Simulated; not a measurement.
Si₂H₄S and related structures: several calculations on one system

## 1. Relaxation

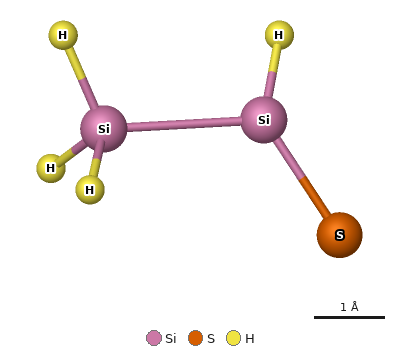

This is the input geometry for a relaxation of Si$_{2}$H$_{4}$S. A ball-and-stick model, seen at a tilt.

It is one of the separated products of a reaction.

The calculation used an electronic-structure code, RKS PBE0-D4/def2-TZVP.

Input
```yaml
crystal:
  periodic: [false, false, false]
  atoms:
    - {symbol: Si, position_ang: [-0.363749, 0.022674, -0.951536]}
    - {symbol: S, position_ang: [0.215209, -1.170592, -2.425264]}
    - {symbol: H, position_ang: [-1.084079, 1.315271, -1.189751]}
    - {symbol: Si, position_ang: [-1.109570, -0.877488, 1.087796]}
    - {symbol: H, position_ang: [-0.119587, -1.871031, 1.591007]}
    - {symbol: H, position_ang: [-2.421359, -1.549702, 0.903127]}
    - {symbol: H, position_ang: [-1.266858, 0.170063, 2.143559]}
basis:
  gaussian: {orbitals: def2-TZVP}
hamiltonian: {xc: pbe0, dispersion: d4}
relax: {f_tol: 0.005, max_steps: 200}
```

Launched with:
```bash
dft run in.yaml --threads 4 --pin off --events-out ev --progress --plain --max-ram 9574MiB
```

What does the optimiser find from here?

Answer. After 16 geometry steps the energy has fallen by 19.6 kJ/mol. Largest force component: 0.89 eV/Å at the start, 0.0026 eV/Å at the end. The atom that moves furthest after the best rigid fit is S2 (0.63 Å). By element the largest moves are S 0.63 Å, H 0.41 Å, Si 0.27 Å. Near-neighbour distances that change, for instance: Si1–S2 1.983 → 1.948 Å, Si4–H5 1.490 → 1.482 Å, Si1–Si4 2.351 → 2.343 Å, Si1–H3 1.499 → 1.493 Å. Bond angles that change, for instance: S2–Si1–Si4 120.5° → 124.8°, H3–Si1–Si4 108.4° → 112.7°, Si1–Si4–H7 112.2° → 108.7°. Cost: 21 s on 4 threads of Arm Neoverse V1 (shared host).

Step by step:

```csv
step,"E − E(0), kJ/mol","largest force component, eV/Å"
0,0.00,0.8927
1,-16.05,0.4024
2,-18.10,0.1191
3,-18.67,0.1007
4,-19.02,0.0281
5,-19.13,0.0308
6,-19.18,0.0517
7,-19.24,0.0677
8,-19.33,0.0890
9,-19.39,0.0656
10,-19.44,0.0670
11,-19.53,0.0355
12,-19.55,0.0312
13,-19.56,0.0257
14,-19.57,0.0126
15,-19.57,0.0067
16,-19.57,0.0026
```

The structure at the end:

```xyz
7

Si   -0.5980   -0.0916   -1.0175
S     0.7256   -0.8757   -2.2117
H    -1.3890    1.1210   -1.3820
Si   -1.1308   -0.9117    1.1118
H    -0.3070   -2.1087    1.4016
H    -2.5788   -1.2519    1.1434
H    -0.8719    0.1577    2.1135
```

After the run, drawn alike:

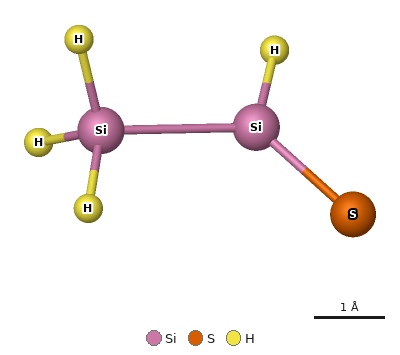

## 2. Relaxation

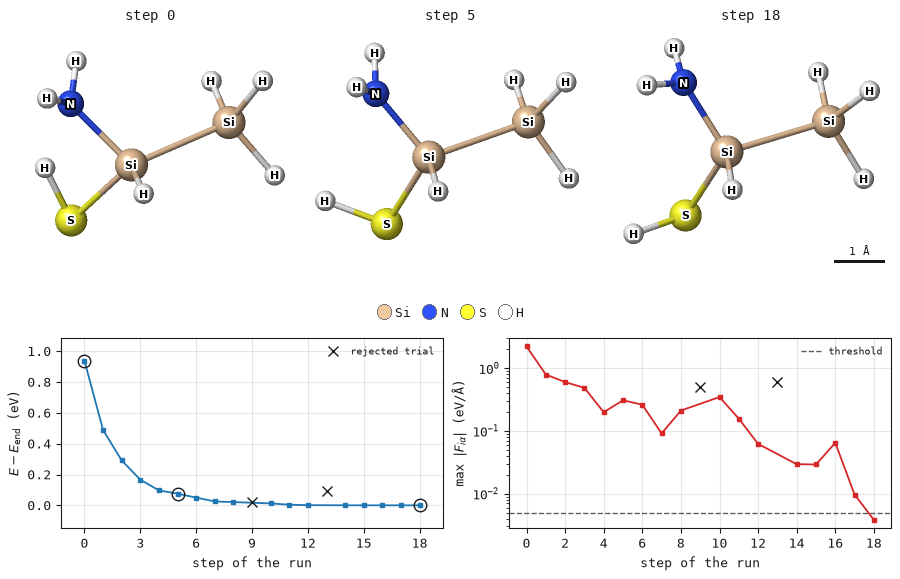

Frames of a relaxation of Si$_{2}$NH$_{7}$S (started from a transition state, displaced along its imaginary mode), marked on the history of the run. Style: ball-and-stick. Shown at a tilt.

Computed with RKS PBE0-D4/def2-TZVP. Set-up: force threshold 0.005 eV/Å; at most 200 steps.

Describe the path.

Over 16 accepted moves (18 points after the start) the energy falls by 0.938 eV. The largest force component goes from 2.2 to 0.0038 eV/Å. The line search rejected the trial steps at points 9, 13 of the run, counted from 0. An H atom moves most after the best rigid fit: 1.37 Å. Largest moves by element: H 1.37 Å, N 0.56 Å, S 0.37 Å, Si 0.28 Å. Near-neighbour distances that change, for instance: H–Si 1.931 → 2.645 Å, N–Si 1.765 → 1.716 Å, H–S 1.303 → 1.344 Å, S–Si 2.115 → 2.155 Å. Bond angles that change, for instance: Si–S–H 63.7° → 95.4°, N–Si–S 91.4° → 117.4°, S–Si–Si 117.5° → 104.1°. Among other motions, groups turn about S–Si by about 60°. The run took 57 s on 4 threads of Arm Neoverse V1 (shared host). From step 0 to 5: an H atom moves most (0.89 Å), energy −0.862 eV. From step 5 to 18: an H atom moves most (0.74 Å), energy −0.076 eV.

```csv
step,"E − E(0), eV","largest force component, eV/Å",note
0,0.0000,2.2276,
1,-0.4494,0.7942,
2,-0.6464,0.6015,
3,-0.7715,0.4869,
4,-0.8406,0.1990,
5,-0.8618,0.3083,
6,-0.8875,0.2622,
7,-0.9122,0.0914,
8,-0.9163,0.2116,
9,-0.9135,0.5037,rejected
10,-0.9250,0.3474,
11,-0.9333,0.1571,
12,-0.9362,0.0622,
13,-0.8460,0.5963,rejected
14,-0.9372,0.0295,
15,-0.9372,0.0292,
16,-0.9373,0.0648,
17,-0.9375,0.0097,
18,-0.9375,0.0038,
```

## 3. Reaction

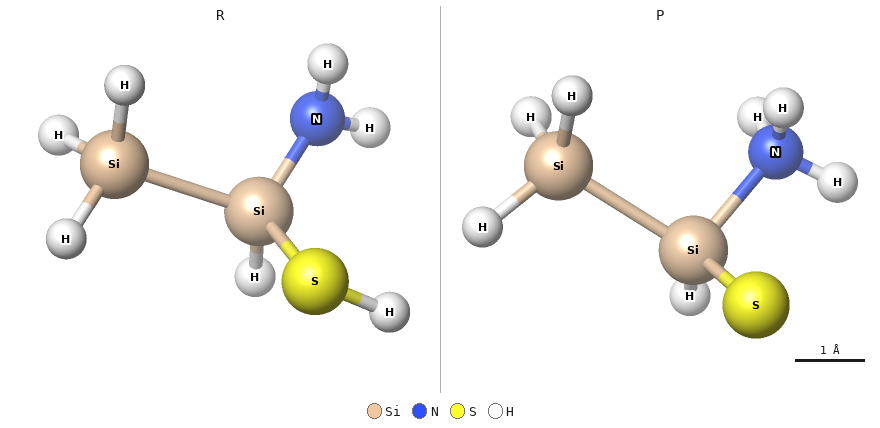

Reactant (R) and product (P) of one elementary step of Si$_{2}$NH$_{7}$S. A ball-and-stick model, seen from a free direction.

Stationary points at PBE0-D4/def2-TZVP, single-point energies with CCSD(T)/CBS, PBE-QIDH, BHLYP-D4, r2SCAN-D4, RPA@PBE, B3LYP-D4 (def2-TZVPP where no basis is named). The energies are electronic, without zero-point or thermal terms, and both ends are the minima reached downhill from the saddle, with any fragments still in contact. CCSD(T)/CBS stands for a frozen-core estimate: MP2 correlation extrapolated from def2-TZVPP and def2-QZVPP, CCSD(T) minus MP2 from the smaller set.

Predict the saddle point between them and the barrier.

From R over the saddle to P, a bond forms: H–N (3.45 → 1.34 → 1.02 Å). A bond breaks: H–S (1.34 → 1.67 → 3.16 Å). Bonds that stay but change much: N–Si (1.72 → 1.84 → 1.97 Å). The saddle has one imaginary mode, 1364i cm⁻¹. With CCSD(T)/CBS the barrier is 1.21 eV from R and 0.72 eV from P, and P lies 0.49 eV above R.

```tsv
level	barrier from R (eV)	barrier from P (eV)	P less R (eV)
CCSD(T)/CBS	1.21	0.72	0.49
PBE-QIDH	1.17	0.69	0.48
BHLYP-D4	1.39	0.83	0.56
r2SCAN-D4	1.05	0.60	0.45
RPA@PBE	1.26	0.71	0.54
B3LYP-D4	1.21	0.69	0.52
```

Against CCSD(T)/CBS, B3LYP-D4 comes closest on the barrier from R (−0.01 eV) and BHLYP-D4 misses most (+0.17 eV).

The saddle point in the same view, with dashed sticks for the bonds that form or break:

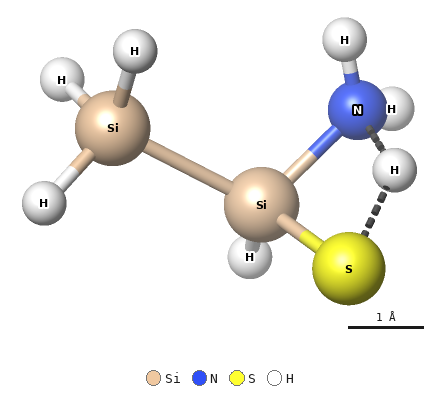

## 4. Path

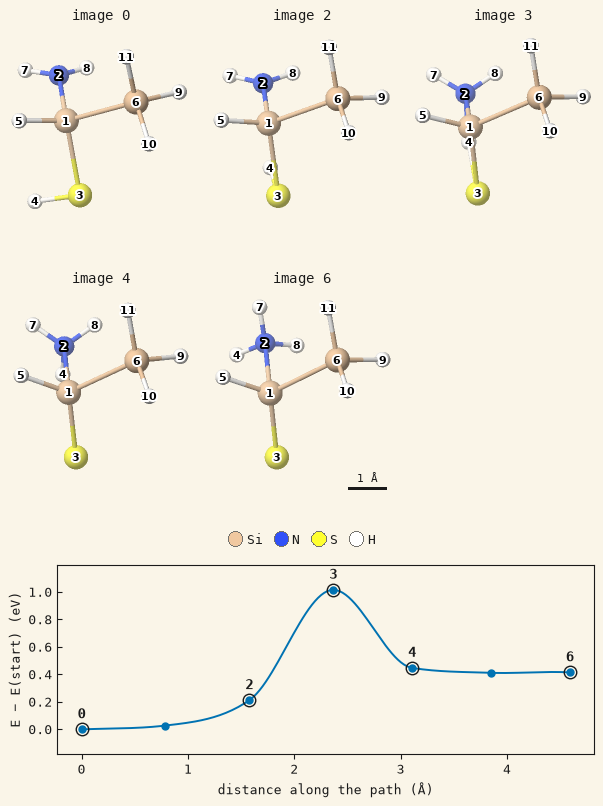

A search for the minimum-energy path of Si$_{2}$NH$_{7}$S by the nudged elastic band. Images are numbered from 0 (start) to 6 (end). A ball-and-stick model, seen from a free direction.

The calculation used RKS PBE0-D4/def2-SVP. Set-up: 5 movable images; climbing image.

Q: Read off the barrier and say what moves.

A: A hydrogen atom shifts from one atom to another. Breaking: S3–H4 (1.34 → 1.67 at the top → 3.16 Å). Forming: N2–H4 (3.45 → 1.34 at the top → 1.02 Å). Forward barrier 1.02 eV, backward barrier 0.60 eV, with image 3 at the top; the reaction energy is +0.41 eV. The band converged in 16 iterations. The largest component of the band force went from 4.2 to 0.048 eV/Å. The climbing image converged on the top of the path. The largest force component is 0.28 eV/Å at the start and 0.25 eV/Å at the end; unless such forces sit on atoms held in place, that end is no minimum, and the barrier measured from it can be far off.
